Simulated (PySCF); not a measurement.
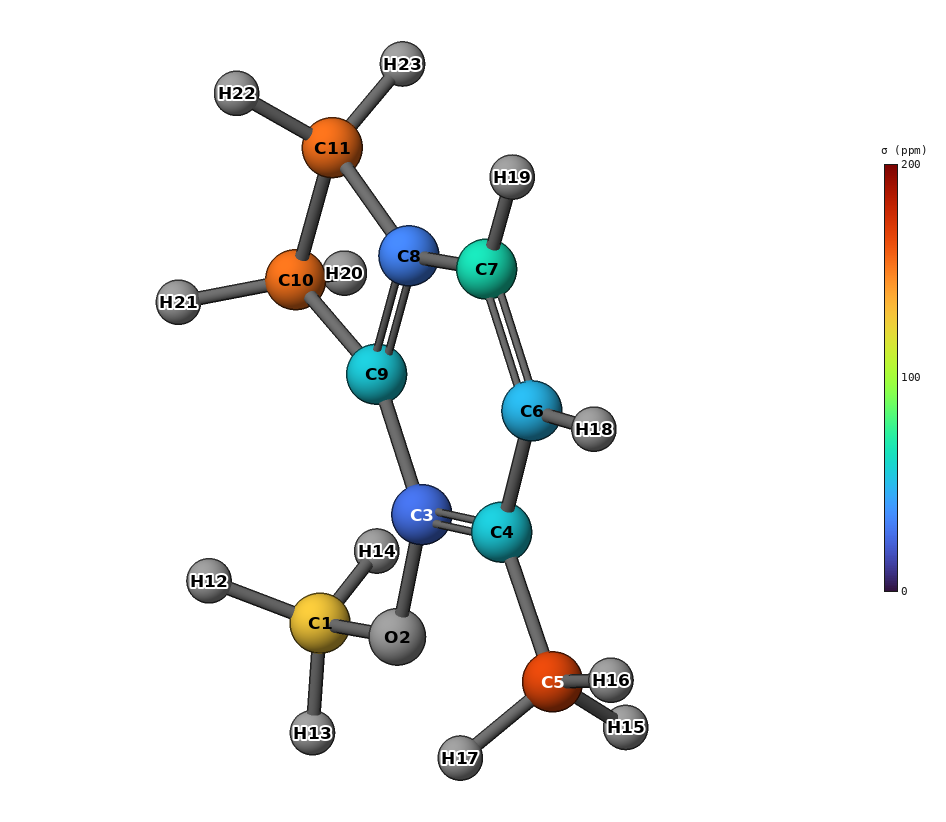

Atoms are coloured by their isotropic NMR shieldings (C only, the others grey). The computed structure is the end point of a PBE0-D3(BJ)/def2-SVP optimisation. No frequency run is at hand to confirm it as a minimum. Properties computed with GIAO PBE0/pcSseg-1 NMR shielding, non-relativistic, IEF-PCM chloroform (PySCF 2.14.0).

Question: Which C atom is the most shielded (lowest chemical shift)?

Answer: C5 (165.1 ppm).

Question: Which C atom is the least shielded (highest chemical shift)?

Answer: C3 (27.6 ppm).

Question: How wide is the range of C shifts?

Answer: 137.5 ppm.

Give the isotropic NMR shieldings of the C atoms atom by atom.

| atom | σ (ppm) |
| --- | --- |
| C1 | 128.4 |
| C3 | 27.6 |
| C4 | 55.6 |
| C5 | 165.1 |
| C6 | 49.5 |
| C7 | 65.7 |
| C8 | 34.0 |
| C9 | 56.1 |
| C10 | 152.9 |
| C11 | 153.4 |

Run time: the PBE0/pcSseg-1 NMR shielding run behind this (23 atoms in its input) took 79 s (wall time) on one thread (processor not recorded).
